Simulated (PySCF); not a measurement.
C$_{4}$H$_{9}$OP

```yaml
atoms:
  - { symbol: C, position_ang: [-2.0154, 0.3015, -0.9608] }
  - { symbol: C, position_ang: [-1.4751, -0.0091, 0.2034] }
  - { symbol: C, position_ang: [-0.4394, -1.0587, 0.3930] }
  - { symbol: P, position_ang: [1.1921, -0.3593, 0.8658] }
  - { symbol: C, position_ang: [1.6362, 0.8491, -0.4245] }
  - { symbol: O, position_ang: [2.2163, -1.3735, 1.1245] }
  - { symbol: H, position_ang: [-2.7537, 1.0787, -1.0581] }
  - { symbol: H, position_ang: [-1.7416, -0.2130, -1.8675] }
  - { symbol: H, position_ang: [-1.7654, 0.5223, 1.1003] }
  - { symbol: H, position_ang: [-0.2730, -1.6410, -0.5183] }
  - { symbol: H, position_ang: [-0.7098, -1.7512, 1.1965] }
  - { symbol: H, position_ang: [0.8947, 0.4405, 1.9714] }
  - { symbol: H, position_ang: [2.5507, 1.3533, -0.1177] }
  - { symbol: H, position_ang: [0.8435, 1.5721, -0.5879] }
  - { symbol: H, position_ang: [1.8354, 0.2961, -1.3420] }
```

Geometry: GFN2-xTB.

Method: PySCF 2.14.0, CAM-B3LYP/def2-SVPD, SCF density, gas phase.

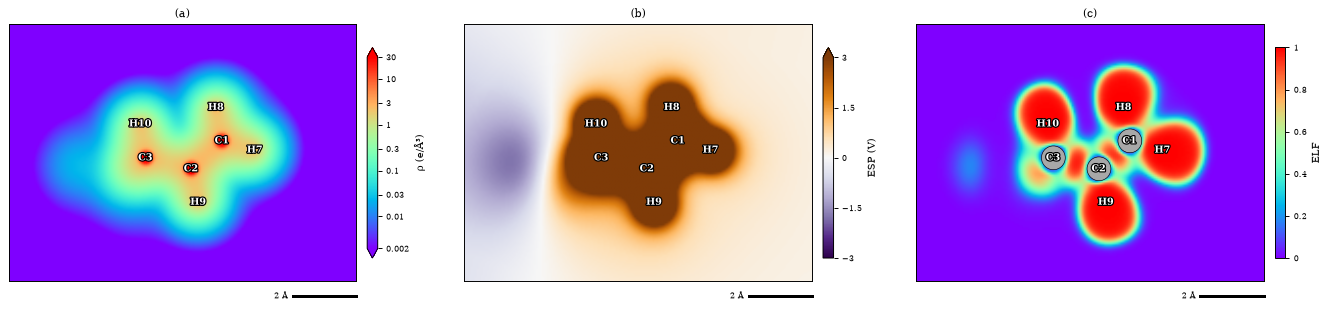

Figure 1. (a) electron density; (b) molecular electrostatic potential; (c) ELF on the plane of atoms C2, C1 and H7. Grey discs cover the atomic cores in the ELF map.

Q: Read the bonding off the picture.

A:
- The section cuts through C and H sites.
- C–C (1.32 Å): ρ is about 2.4 e/Å³ halfway; the ELF peaks at about 0.95 between the atoms: a multiple bond.
- C–H (1.08 Å): ρ is about 2 e/Å³ halfway; the ELF climbs to about 1 towards the hydrogen, as it does in any bond to H (a covalent bond by its length).
- C–C (1.49 Å): ρ at the midpoint is about 1.8 e/Å³; the ELF peaks at about 0.95 between the atoms: a covalent bond.
- In this plane, outside the dense part of the molecule, the potential is most negative (−1.8 V) near O6, which lies off the plane.

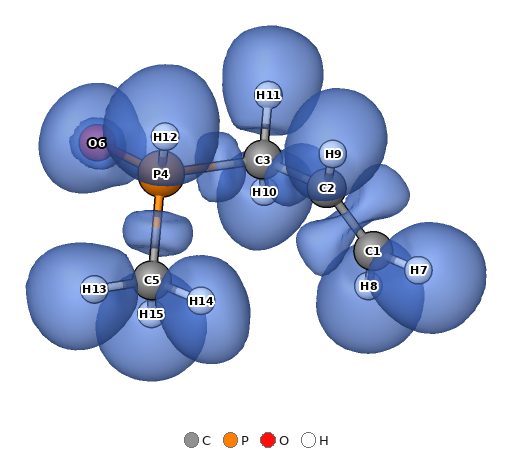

Figure 2. Isosurface of the electron localisation function at 0.75 (blue), seen at a tilt. Only the valence region is drawn (cores and ρ < 0.01 e/Å³ removed).

Q: What do the ELF domains correspond to?

A: The ELF exceeds this value in two regions between bonded C–C atoms (shared pairs), two regions between bonded C–P atoms (shared pairs), nine regions around hydrogen nuclei and one region wrapped around O (its lone pairs, merged into a ring or cap).


 P–O (1.46 Å): the ELF peaks at about 0.85 between the atoms (a polar covalent bond).

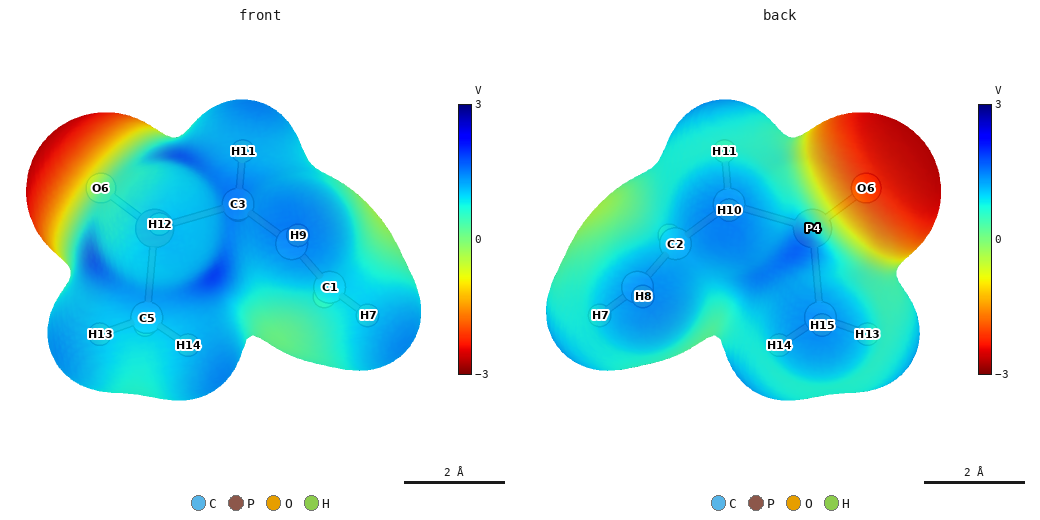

Figure 3. The electrostatic potential painted on the density surface at 0.004 e/bohr³, seen from the front and from behind; red is negative and blue positive.

Q: Which sites attract a positive test charge, and which a negative one?

A: A positive charge is drawn to the negative regions and a negative charge to the positive ones. The most negative region (about −2.7 V, or −62 kcal/mol for a unit charge) lies over O6, the most positive (about +1.7 V, or +39 kcal/mol for a unit charge) over C2 and P4. O6 is a likely acceptor of a hydrogen bond.

Q: What dipole moment does the calculation give?

A: Its dipole moment is 4.36 D.

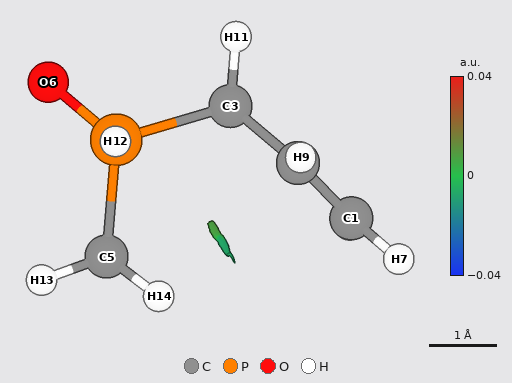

Figure 4. Non-covalent interaction (NCI) plot: the surface where the reduced density gradient is 0.4, for densities under 0.05 a.u., coloured by sign(λ₂)ρ; seen at an oblique angle.

Q: Identify the weak interactions.

A: Between H14 and C5 on one side and C2 and C1 on the other: a weak contact, attractive (blue-green) on one side and crowded (olive to red) on the other.

The TDDFT CAM-B3LYP/def2-SVPD run behind this (15 atoms in its input) needed 34 s of wall time on one thread of Intel Xeon Platinum 8559C, with a peak memory of 0.89 GiB. The host was shared with other jobs.
